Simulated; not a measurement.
# LaTl: a trial structure relaxed, part 2 of 2

Aim: relax a trial structure of LaTl and see where it ends.

DFT PBE, scalar-relativistic, plane waves, PAW. The steps go on from the part before.

## (4) Final relaxation

The end of the coarse run is made exact in the group found at a tolerance of 0.06 Å and reduced to its primitive cell.

Input file input.yaml:

```yaml
crystal:
  lattice:
    - [0.0, 3.327031849, 3.327031849]
    - [3.327031849, 0.0, 3.327031849]
    - [3.327031849, 3.327031849, 0.0]
  atoms:
    - { symbol: La, position: [0.5, 0.5, 0.5] }
    - { symbol: Tl, position: [0.0, 0.0, 0.0] }
basis:
  ecutwfc: 420
kpoints:
  mp_grid: { grid: [14, 14, 14] }
hamiltonian:
  xc: pbe
scf:
  occupations: { method: gaussian, width: 0.1 }
output:
  forces: true
  stress: true
  eigenvalues: true
  write_density: true
  write_potential: true
  elf: true
  volumetric_format: npy
relax:
  adjacent_minimum: "off"
  f_tol: 0.01
  max_steps: 80
  cell: { stress_tol: 0.05 }
```

Launch:

```console
> dft run input.yaml --threads 1 --pin off --max-ram 2048MiB --backend cpu --events-out ev --progress --plain --runs-dir out
```

What it wrote:

```text
Warning: RAYON_NUM_THREADS=1 ignored (pool sized by the plan → 1); use --threads N
Engine: dft, aarch64-unknown-linux-gnu
Pseudopotentials: kind: paw
Pseudopotential: La, paw, valence charge 11, recommended cutoff 420 eV (normal), La.paw
Pseudopotential: Tl, paw, valence charge 13, recommended cutoff 420 eV (normal), Tl.paw
Functional definition: PBE
  parameter kappa = 0.804
  parameter beta = 0.06672455060314922
  exchange = pbe_x(kappa = kappa, mu = beta*pi^2/3)
  correlation = pbe_c(beta = beta)
Crystal: 2 atoms, lattice volume = 73.655 Å³
Basis set: ecut = 420 eV, 1459 PW (Γ), exchange–correlation on 64×64×64 points (8 copies of the dense FFT grid, shifted against one another)
Bands: 16, of which v1, the nominal top of the filled ones, is band 12 counted from 1 (11 counted from 0)
Symmetry: 48 space group operations
Space group: Fm-3m (ITA 225), of the structure as read, at distance tolerance 4.2e-5 Å
k-points: 104 of 2744
Non-local potential: La, projectors of the file, l = 0: 3, l = 1: 2, l = 2: 2, l = 3: 3
Non-local potential: Tl, projectors of the file, l = 0: 2, l = 1: 2, l = 2: 2, l = 3: 1
PAW form: soft (Blöchl's): semilocal exchange-correlation on the pseudo side does not see the compensation charge
PAW one-centre angular grid: La, 590 points (default); XC on 64 Gauss nodes
PAW one-centre angular grid: Tl, 590 points (default); XC on 64 Gauss nodes
Initial density: superposition of atomic densities (neutral atoms: chi_scale 0, normalization atom), corrected by the library's trained network
Initial wavefunctions: pseudopotential atomic-orbital guess
Functional: x = pbe(κ = 0.804, μ = 0.2195149727645171), c = pbe(β = 0.06672455060314922)
SCF iter   1: F=—  HF=-17694.523879 eV  |F-HF|=—  |Δ(HF+E_count)|=         —  Δρ=1.39e-3  dr2=1.36e-3  ethr=1.77e-3  ⟨swp⟩=4.1  Hψ=6763  notcnv=0
preconditioner: auto → Kerker (q_TF=auto, 2.263 Å⁻¹)  [metal: Δε(μ)=0.015 eV  Ē_g=11.514 eV  σ=0.100 eV  W_gap=0.09  n_scr=14 (ndim 8)  ℏωp=20.3 eV  f_vac=0.000  D(μ)=4.90/eV (n_scr^D=58)]
SCF iter   2: F=—  HF=-17694.522713 eV  |F-HF|=—  |Δ(HF+E_count)|=   1.17e-3  Δρ=7.78e-4  dr2=4.24e-4  ethr=5.69e-6  ⟨swp⟩=2.3  Hψ=3730  notcnv=0  defer=2
SCF iter   3: F=—  HF=-17694.522808 eV  |F-HF|=—  |Δ(HF+E_count)|=   9.44e-5  Δρ=1.89e-4  dr2=4.53e-5  ethr=1.77e-6  ⟨swp⟩=2.8  Hψ=2934  notcnv=0  defer=2
SCF iter   4: F=—  HF=-17694.522830 eV  |F-HF|=—  |Δ(HF+E_count)|=   2.19e-5  Δρ=6.93e-5  dr2=5.55e-6  ethr=1.89e-7  ⟨swp⟩=2.8  Hψ=2479  notcnv=0  defer=2
SCF iter   5: F=—  HF=-17694.522830 eV  |F-HF|=—  |Δ(HF+E_count)|=   1.52e-7  Δρ=1.80e-5  dr2=3.06e-7  ethr=2.31e-8  ⟨swp⟩=2.7  Hψ=2836  notcnv=0  defer=2
SCF iter   6: F=-17694.522830 eV  HF=-17694.522830 eV  |F-HF|=6.22e-9  |Δ(HF+E_count)|=   9.76e-8  Δρ=5.31e-6  dr2=2.60e-8  ethr=4.17e-10  ⟨swp⟩=10.1  Hψ=12039  notcnv=0
SCF 1 converged in 6 iterations: F = -17694.522830 eV  dr2 = 2.60e-8
relax step   1: F+E_penalty+E_count = -17694.52283002 eV  Δ(F+E_penalty+E_count) = +0.000e0 eV  max|allowed force component| = 6.738e-30 eV/Å  Δτ_max = 0.0000 Å  P = -0.362 GPa  Ω = 73.655 Å³  (6 SCF iters, dr2 threshold 1.00e-7 eV, accepted)
Crystal: 2 atoms, lattice volume = 72.836 Å³
Basis set: ecut = 420 eV, 1411 PW (Γ), exchange–correlation on 64×64×64 points (8 copies of the dense FFT grid, shifted against one another)
Initial density: handed on by an earlier stage of this run
Initial wavefunctions: those handed on with the density
iter 1 solved again at ethr=1.18e-6 eV; its pass at ethr=3.10e-3 eV (dr2=2.84e-4 eV) is discarded
SCF iter   1: F=—  HF=-17694.523792 eV  |F-HF|=—  |Δ(HF+E_count)|=         —  Δρ=4.67e-4  dr2=3.48e-4  ethr=1.18e-6  ⟨swp⟩=2.0  Hψ=13365  notcnv=0
preconditioner: auto → Kerker (q_TF=auto, 2.267 Å⁻¹)  [metal: Δε(μ)=0.011 eV  Ē_g=11.490 eV  σ=0.100 eV  W_gap=0.06  n_scr=14 (ndim 8)  ℏωp=20.4 eV  f_vac=0.000  D(μ)=4.87/eV (n_scr^D=58)]
SCF iter   2: F=—  HF=-17694.523698 eV  |F-HF|=—  |Δ(HF+E_count)|=   9.32e-5  Δρ=2.54e-4  dr2=1.04e-4  ethr=1.18e-6  ⟨swp⟩=2.7  Hψ=2409  notcnv=0
SCF iter   3: F=—  HF=-17694.523671 eV  |F-HF|=—  |Δ(HF+E_count)|=   2.76e-5  Δρ=4.98e-5  dr2=3.60e-6  ethr=4.32e-7  ⟨swp⟩=2.0  Hψ=2494  notcnv=0
SCF iter   4: F=-17694.523670 eV  HF=-17694.523670 eV  |F-HF|=3.32e-9  |Δ(HF+E_count)|=   1.07e-6  Δρ=9.07e-6  dr2=5.09e-8  ethr=8.33e-10  ⟨swp⟩=7.9  Hψ=13079  notcnv=0
SCF 2 converged in 4 iterations: F = -17694.523670 eV  dr2 = 5.09e-8
relax step   2: F+E_penalty+E_count = -17694.52366971 eV  Δ(F+E_penalty+E_count) = -8.397e-4 eV  max|allowed force component| = 2.827e-29 eV/Å  Δτ_max = 0.0000 Å  P = +0.077 GPa  Ω = 72.836 Å³  energy of the carried Pulay correction = +9.909e-5 eV  (4 SCF iters, dr2 threshold 2.00e-7 eV, accepted)
Crystal: 2 atoms, lattice volume = 72.978 Å³
iter 1 solved again at ethr=3.46e-8 eV; its pass at ethr=3.10e-3 eV (dr2=8.31e-6 eV) is discarded
SCF iter   1: F=—  HF=-17694.523678 eV  |F-HF|=—  |Δ(HF+E_count)|=         —  Δρ=8.47e-5  dr2=1.08e-5  ethr=3.46e-8  ⟨swp⟩=2.0  Hψ=13383  notcnv=0
preconditioner: auto → Kerker (q_TF=auto, 2.267 Å⁻¹)  [metal: Δε(μ)=0.013 eV  Ē_g=11.503 eV  σ=0.100 eV  W_gap=0.07  n_scr=14 (ndim 8)  ℏωp=20.4 eV  f_vac=0.000  D(μ)=4.88/eV (n_scr^D=58)]
SCF iter   2: F=—  HF=-17694.523687 eV  |F-HF|=—  |Δ(HF+E_count)|=   9.12e-6  Δρ=4.51e-5  dr2=3.10e-6  ethr=3.46e-8  ⟨swp⟩=2.9  Hψ=2543  notcnv=0
SCF iter   3: F=—  HF=-17694.523686 eV  |F-HF|=—  |Δ(HF+E_count)|=   1.20e-6  Δρ=8.74e-6  dr2=1.04e-7  ethr=1.29e-8  ⟨swp⟩=2.0  Hψ=2495  notcnv=0
SCF iter   4: F=-17694.523686 eV  HF=-17694.523686 eV  |F-HF|=3.27e-11  |Δ(HF+E_count)|=   3.36e-8  Δρ=1.50e-6  dr2=1.21e-9  ethr=6.17e-11  ⟨swp⟩=8.5  Hψ=10608  notcnv=0
SCF 3 converged in 4 iterations: F = -17694.523686 eV  dr2 = 1.21e-9
relax step   3: F+E_penalty+E_count = -17694.52368592 eV  Δ(F+E_penalty+E_count) = -1.620e-5 eV  max|allowed force component| = 2.367e-29 eV/Å  Δτ_max = 0.0000 Å  P = -0.001 GPa  Ω = 72.978 Å³  energy of the carried Pulay correction = +8.181e-5 eV  (4 SCF iters, dr2 threshold 1.48e-8 eV, accepted)
Initial wavefunctions: pseudopotential atomic-orbital guess (no wavefunctions were taken with the density)
iter 1 solved again at ethr=5.13e-8 eV; its pass at ethr=3.10e-3 eV (dr2=1.23e-5 eV) is discarded
SCF iter   1: F=—  HF=-17694.523593 eV  |F-HF|=—  |Δ(HF+E_count)|=         —  Δρ=1.02e-5  dr2=1.35e-8  ethr=5.13e-8  ⟨swp⟩=3.4  Hψ=12274  notcnv=0
preconditioner: auto → Kerker (q_TF=auto, 2.267 Å⁻¹)  [metal: Δε(μ)=0.013 eV  Ē_g=11.500 eV  σ=0.100 eV  W_gap=0.07  n_scr=14 (ndim 8)  ℏωp=20.4 eV  f_vac=0.000  D(μ)=4.88/eV (n_scr^D=58)]
SCF iter   2: F=—  HF=-17694.523605 eV  |F-HF|=—  |Δ(HF+E_count)|=   1.16e-5  Δρ=5.30e-6  dr2=3.22e-9  ethr=5.61e-11  ⟨swp⟩=2.2  Hψ=2927  notcnv=0
SCF iter   3: F=—  HF=-17694.523605 eV  |F-HF|=—  |Δ(HF+E_count)|=   5.26e-9  Δρ=7.95e-7  dr2=1.70e-10  ethr=1.34e-11  ⟨swp⟩=2.0  Hψ=2484  notcnv=0
SCF iter   4: F=-17694.523605 eV  HF=-17694.523605 eV  |F-HF|=7.28e-12  |Δ(HF+E_count)|=  1.06e-10  Δρ=8.84e-8  dr2=1.02e-11  ethr=1.00e-12  ⟨swp⟩=6.1  Hψ=8156  notcnv=0
SCF 4 converged in 4 iterations: F = -17694.523605 eV  dr2 = 1.02e-11
relax step   4: F+E_penalty+E_count = -17694.52360466 eV  Δ(F+E_penalty+E_count) = +8.126e-5 eV  max|allowed force component| = 3.826e-29 eV/Å  Δτ_max = 0.0000 Å  P = -0.001 GPa  Ω = 72.978 Å³  stress off target by 1.02e-3 GPa  SCF on the basis re-selected at this cell (its energy is not comparable with the rows above)  (4 SCF iters)
basis re-selected at this cell: Δ(F+E_penalty+E_count) = +8.126e-5 eV, ΔP = +0.000 GPa vs the last step (what re-selecting the basis moved, of the pressure what is left beyond the Pulay correction that the steps carried, after the strain that the cell walked since its last selection, with what the two solves' SCF thresholds leave and, on support functions, any second-order correction that the steps lacked; it is no measure of the basis error at this ecutwfc). This SCF's stress stands 1.02e-3 GPa from its target on what of the cell is left free (relax.cell.stress_tol is 5.00e-2 GPa) and its largest allowed force component is 3.83e-29 eV/Å (relax.f_tol is 1.00e-2 eV/Å): within both
SCF converged after 4 iterations
Free energy (F): -17694.523605 eV
Harris-Foulkes:  -17694.523605 eV  (|F-HF|=7.28e-12)
Internal energy: -17694.499202 eV  (E = F + TS)
E sigma→0 (E₀):  -17694.511403 eV
Entropy (-TS):   -0.024403 eV (-12.201 meV/atom)
Fermi energy:    9.084622 eV
--- Per-component energies (eV) ---
  E_band       = -74.412967
  E_kinetic    = 524.689118
  E_local      = -1413.633020  (includes V_loc(G=0)·N_el)
  E_nonlocal   = 410.950713
  E_hartree    = 514.458027
  E_xc         = -368.860647
  E_vxc        = -288.299769  (∫ρ·V_xc dr)
  E_paw        = -15580.745385  (= ΣΔE_a)
  E_vpaw       = -337.036059  (= ΣTr[D̂ρ^β])
  E_aug_tail   = 0.000034  (compensation charges beyond the density's cutoff)
  E_ewald      = -1781.358041
  E_smearing   = -0.024403  (= −TS)
  E_closure    = 0.000000  (closes the sum)
  Σ components = -17694.523605   (vs F -17694.523605, Δ=0.00e0)
--- Forces (eV/Å), atoms counted from 1 ---
  atom   1  La     0.00000000    -0.00000000    -0.00000000
  atom   2  Tl    -0.00000000     0.00000000    -0.00000000
  max |Σ_I F_I| component: 6.65e-29 eV/Å
--- Stress (GPa, compression-positive) ---
       -0.001020      -0.000000      -0.000000
       -0.000000      -0.001020      -0.000000
       -0.000000      -0.000000      -0.001020
  P = ⅓ Tr σ = -0.0010 GPa (-0.010 kbar)
--- Band table (eV; the first three rows and the last of 104) ---
  k-point 0: bands = ["-23.9148", "-7.4976", "-7.4976", "-7.4976", "-2.2079", "-2.2079", "-2.0926", "-2.0926", "-2.0926", "1.9675", "10.2183", "10.2183", "10.2183", "10.5068", "10.6246", "10.6246"]
  k-point 1: bands = ["-23.9142", "-7.5097", "-7.5010", "-7.5010", "-2.2002", "-2.2002", "-2.0909", "-2.0904", "-2.0904", "2.0276", "10.0386", "10.1422", "10.1422", "10.4394", "10.6265", "10.6265"]
  k-point 2: bands = ["-23.9125", "-7.5434", "-7.5103", "-7.5103", "-2.1788", "-2.1788", "-2.0860", "-2.0843", "-2.0843", "2.2019", "9.5210", "9.9118", "9.9118", "10.3969", "10.6293", "10.6293"]
  k-point 103: bands = ["-23.8993", "-7.6332", "-7.6099", "-7.6071", "-2.1698", "-2.0964", "-2.0773", "-2.0548", "-2.0229", "3.1443", "8.6941", "8.7165", "8.7761", "10.5121", "10.5850", "10.6742"]
--- Relaxed structure (3 steps of the walk, 3 accepted, 1 SCFs on fresh bases) ---
  F+E_penalty+E_count = -17694.52360466 eV   max|allowed force component| = 3.826e-29 eV/Å   (the final SCF, on the basis selected at the relaxed cell)
  cell:  # Å, volume = 72.9785 Å³
    - [-7.802288425371374e-35, 3.316817495192577, 3.316817495192577]
    - [3.316817495192577, 6.36955280003745e-34, 3.316817495192577]
    - [3.316817495192577, 3.316817495192577, 2.7868693394077382e-34]
  atoms:
    - { symbol: La, position: [0.49999999999999994, 0.49999999999999994, 0.49999999999999994] }
    - { symbol: Tl, position: [-1.3567343241103123e-36, 4.5224477471820715e-36, -6.029930330427218e-37] }
```

It took 33 s on 1 thread of Arm Neoverse V1, shared host; peak memory 0.43 GiB.

Relaxation path:

| step | E - E(step 1) (eV/cell) | largest force component (eV/Å) | pressure (GPa) | volume (Å³) |
| --- | --- | --- | --- | --- |
| 1 | 0.0000 | 0.0000 | -0.36 | 73.65 |
| 2 | -0.0008 | 0.0000 | 0.08 | 72.84 |
| 3 | -0.0009 | 0.0000 | 0.00 | 72.98 |
| 4 | -0.0008 | 0.0000 | 0.00 | 72.98 |

Step 1 is the start. Step 4 repeats the geometry before it on a plane-wave basis chosen anew for that cell, so its energy need not be comparable with the rows above.

Lengths and angles in the start's conventional setting:

|  | before | after | change |
| --- | --- | --- | --- |
| a (Å) | 6.654 | 6.634 | -0.3 % |
| b (Å) | 6.654 | 6.634 | -0.3 % |
| c (Å) | 6.654 | 6.634 | -0.3 % |
| volume (Å³/atom) | 36.83 | 36.49 | -0.9 % |
| shortest distance (Å) | 3.327 | 3.317 | -0.3 % |
| space group (0.01 Å) | Fm-3m | Fm-3m | same |

The run keeps the 48 symmetry operations of the start, so it could not have lowered the symmetry.

Axes a, b and c in the maps are those of this run's conventional cell (a, b, c = 6.634, 6.634, 6.634 Å).

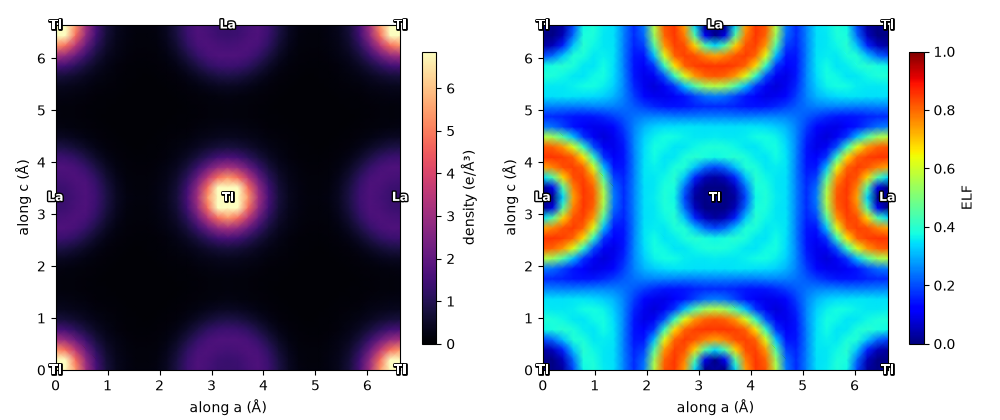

Density (left) and ELF (right) in a lattice plane of the grid's cell (edges 6.63 and 6.63 Å, at 0.000 of the third edge), which holds La and Tl. Only atoms in the plane are labelled; the density scale stops at 6.86 e/Å³. Both are smooth fields of the valence electrons: close to the nuclei they are not physical.

## (5) What came out

The summary covers parts 1 to 2. Changes of volume or cell count from the first structure of part 1.

| quantity | value |
| --- | --- |
| symmetry at the end (tolerance 0.05 Å) | space group Fm-3m (No. 225) |
| conventional cell | a = 6.634 Å, b = 6.634 Å, c = 6.634 Å, α = 90.00°, β = 90.00°, γ = 90.00° |
| volume | 36.49 Å³/atom |
| energy over the elements | -0.13 eV/atom |
| gap on the mesh | none (metal) |

The space group Fm-3m (No. 225) is kept, and the volume per atom grows by 10.4 % from the first guess. A negative formation energy is needed for stability but isn't enough; other structures and compounds were not set against it here. No finished test with a distortion of lower symmetry is shown, so the end may be a saddle point. Spin-orbit coupling is left out for La, Tl.
